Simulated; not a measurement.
Si$_{3}$H$_{7}$SOF: several calculations on one system

**1. Relaxation**

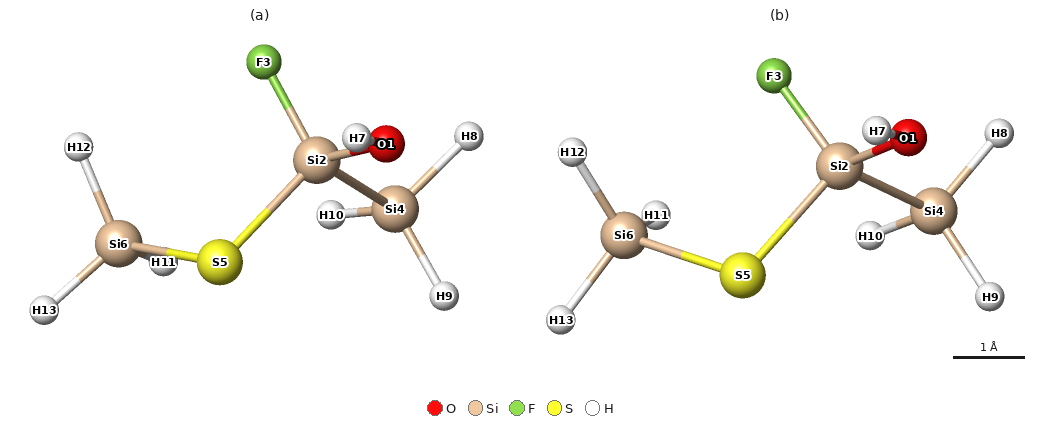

The structure of Si₃H₇SOF before (left) and after (right) a relaxation, at one scale.

A ball-and-stick model, seen from a free direction.

The run was meant to prepare an end point of a later path (torsion) calculation, from a guessed geometry; whether the relaxed structure still is that end point isn't judged here.

The calculation used RKS PBE-D4/def2-SVP.

The input:
```yaml
crystal:
  periodic: [false, false, false]
  atoms:
    - { symbol: O, position_ang: [-2.1153, 1.5486, -0.0433] }
    - { symbol: Si, position_ang: [-0.9742, 0.445, 0.1074] }
    - { symbol: F, position_ang: [-1.4796, -0.5292, 1.2701] }
    - { symbol: Si, position_ang: [-0.5584, -0.6964, -1.8822] }
    - { symbol: S, position_ang: [0.7131, 1.5485, 0.79] }
    - { symbol: Si, position_ang: [1.8568, -0.1285, 1.4012] }
    - { symbol: H, position_ang: [-2.1952, 2.2127, 0.6952] }
    - { symbol: H, position_ang: [-1.8437, -1.3484, -2.3598] }
    - { symbol: H, position_ang: [-0.1443, 0.2178, -2.9143] }
    - { symbol: H, position_ang: [0.3965, -1.7706, -1.6757] }
    - { symbol: H, position_ang: [2.0504, -1.0236, 0.249] }
    - { symbol: H, position_ang: [1.1861, -0.8646, 2.5086] }
    - { symbol: H, position_ang: [3.1282, 0.354, 1.8686] }
basis:
  gaussian: { orbitals: def2-SVP }
hamiltonian:
  xc: pbe
  dispersion: d4
relax:
  f_tol: 0.015
  max_steps: 40
```

Launched with:
```bash
dft run input.yaml --threads 2 --pin off --max-ram 3072MiB --backend cpu --events-out ev --progress --plain --runs-dir out
```

Question: Summarise the run.

Answer: After 12 geometry steps the energy has fallen by 9.62 kcal/mol. The largest force component goes from 2.5 to 0.0099 eV/Å. H11 moves most after the best rigid fit: 0.77 Å. By element the largest moves are H 0.77 Å, F 0.41 Å, S 0.28 Å, Si 0.27 Å, O 0.10 Å. Some distances before and after: O1–Si2 1.595 → 1.664 Å, Si4–H9 1.440 → 1.503 Å, S5–Si6 2.120 → 2.175 Å, Si2–F3 1.599 → 1.652 Å. Bond angles that change, for instance: O1–Si2–S5 103.8° → 109.7°, O1–Si2–F3 105.3° → 110.7°, O1–Si2–Si4 112.7° → 109.0°. Among other motions, groups turn about Si2–S5 by about 20°.

**2. Relaxation**

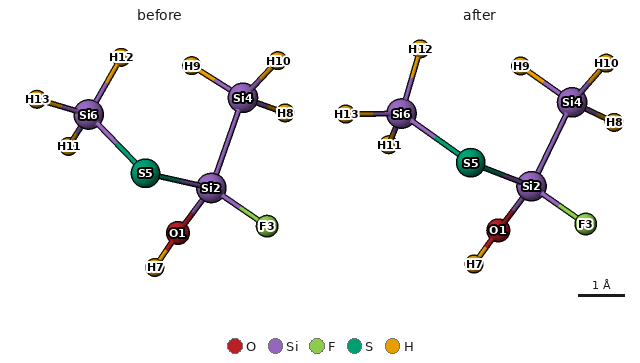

The structure of Si3H7SOF before (left) and after (right) a relaxation, at one scale.

A ball-and-stick model, seen at a tilt.

The run was meant to prepare an end point of a later path (torsion) calculation, from a guessed geometry; whether the relaxed structure still is that end point isn't judged here.

Computed with an electronic-structure code, RKS PBE-D4/def2-SVP. Settings: no spin polarisation; force threshold 0.015 eV/Å; at most 40 steps.

**What changed between the two?**

H12 moves most after the best rigid fit: 0.54 Å. By element the largest moves are H 0.54 Å, S 0.28 Å, Si 0.26 Å, F 0.18 Å, O 0.14 Å. Some distances before and after: O1–Si2 1.595 → 1.668 Å, Si4–H9 1.440 → 1.505 Å, S5–Si6 2.120 → 2.172 Å, Si4–H10 1.452 → 1.503 Å. Bond angles that change, for instance: O1–Si2–S5 103.8° → 112.6°, F3–Si2–S5 109.5° → 102.6°, O1–Si2–Si4 112.7° → 106.9°. Over 11 accepted moves (12 points after the start) the energy falls by 11.2 kcal/mol. The largest force component goes from 2.4 to 0.012 eV/Å. The line search rejected the trial step at point 5 of the run, counted from 0. The run took 39 s on 2 threads of AMD EPYC 7R13 Processor (Zen 3), with other jobs on the host, peak memory 0.21 GiB.

**3. Path**

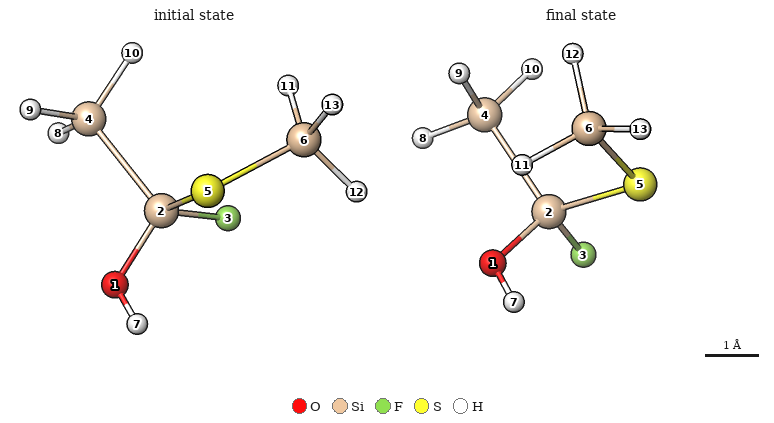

The two relaxed end points of a path for Si₃H₇SOF. A ball-and-stick model, seen at a tilt.

All numbers below come from RKS PBE-D4/def2-SVP.

Input
```yaml
crystal:
  periodic: [false, false, false]
  atoms:
    - { symbol: O, position_ang: [-2.195412, 1.472142, -0.028797] }
    - { symbol: Si, position_ang: [-0.910839, 0.415209, 0.004385] }
    - { symbol: F, position_ang: [-1.143786, -0.751276, 1.150059] }
    - { symbol: Si, position_ang: [-0.711471, -0.606268, -2.089048] }
    - { symbol: S, position_ang: [0.883996, 1.468223, 0.586116] }
    - { symbol: Si, position_ang: [1.878716, -0.151034, 1.64442] }
    - { symbol: H, position_ang: [-2.253177, 2.086996, 0.726232] }
    - { symbol: H, position_ang: [-1.961338, -1.356268, -2.459046] }
    - { symbol: H, position_ang: [-0.425852, 0.448274, -3.121349] }
    - { symbol: H, position_ang: [0.444752, -1.566138, -2.028238] }
    - { symbol: H, position_ang: [1.818345, -1.421859, 0.845886] }
    - { symbol: H, position_ang: [1.291926, -0.372321, 3.00703] }
    - { symbol: H, position_ang: [3.30454, 0.299621, 1.77715] }
basis:
  gaussian: { orbitals: def2-SVP }
hamiltonian:
  xc: pbe
  dispersion: d4
neb:
  order_check: false
  images: 5
  f_tol: 0.03
  max_iterations: 60
  initial_path: idpp
  final_atoms:
    - { symbol: O, position_ang: [-1.41133899, 1.59746525, 0.10108379] }
    - { symbol: Si, position_ang: [-1.26166168, -0.05267687, 0.29321874] }
    - { symbol: F, position_ang: [-2.6967158, -0.69794377, 0.75954325] }
    - { symbol: Si, position_ang: [-0.61320739, -0.92304984, -1.78051751] }
    - { symbol: S, position_ang: [0.04984929, -0.58344109, 1.92983977] }
    - { symbol: Si, position_ang: [1.89600488, 0.31158415, 1.21619276] }
    - { symbol: H, position_ang: [-1.5446706, 2.10761275, 0.92200787] }
    - { symbol: H, position_ang: [-1.57955983, -0.52212878, -2.8603171] }
    - { symbol: H, position_ang: [0.75707649, -0.39960372, -2.11637644] }
    - { symbol: H, position_ang: [-0.55382772, -2.42172793, -1.68303314] }
    - { symbol: H, position_ang: [1.62492583, 1.64698767, 0.58310732] }
    - { symbol: H, position_ang: [2.59090469, -0.57411829, 0.22025004] }
    - { symbol: H, position_ang: [2.76262083, 0.47634148, 2.42980066] }
```

Launched with:
```bash
dft run input.yaml --threads 2 --pin off --max-ram 3072MiB --backend cpu --events-out ev --progress --plain --runs-dir out
```

> Predict the minimum-energy path and its barrier.

The highest point, image 4, lies 10.9 kJ/mol above the start and 6.0 kJ/mol above the end; the end is at +4.9 kJ/mol relative to the start. The motion is a rotation about the Si2–S5 bond by about 150°. No bond forms or breaks between the ends. Among the angles between lasting bonds that change up to the highest image: Si4–Si2–S5 112.5° → 119.4°, Si2–Si4–H8 111.6° → 107.3°. The band converged in 16 iterations. The largest component of the band force went from 1.4 to 0.02 eV/Å. The climbing image converged on the top of the path. Its vibrational analysis gives one imaginary mode (58i cm⁻¹), as a transition state must have.

Energies of the converged images:

| image | path (Å) | E (kJ/mol) |
| --- | --- | --- |
| 0 | 0.00 | 0.0 |
| 1 | 1.27 | 3.3 |
| 2 | 2.54 | 5.9 |
| 3 | 3.81 | 8.8 |
| 4 | 5.08 | 10.9 |
| 5 | 6.55 | 6.9 |
| 6 | 8.02 | 4.9 |

The geometry at the top of the path:

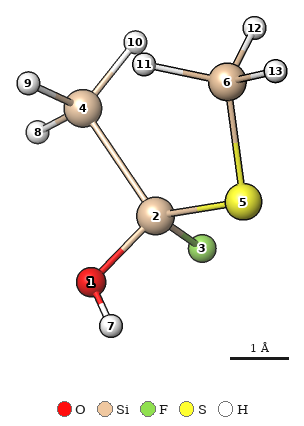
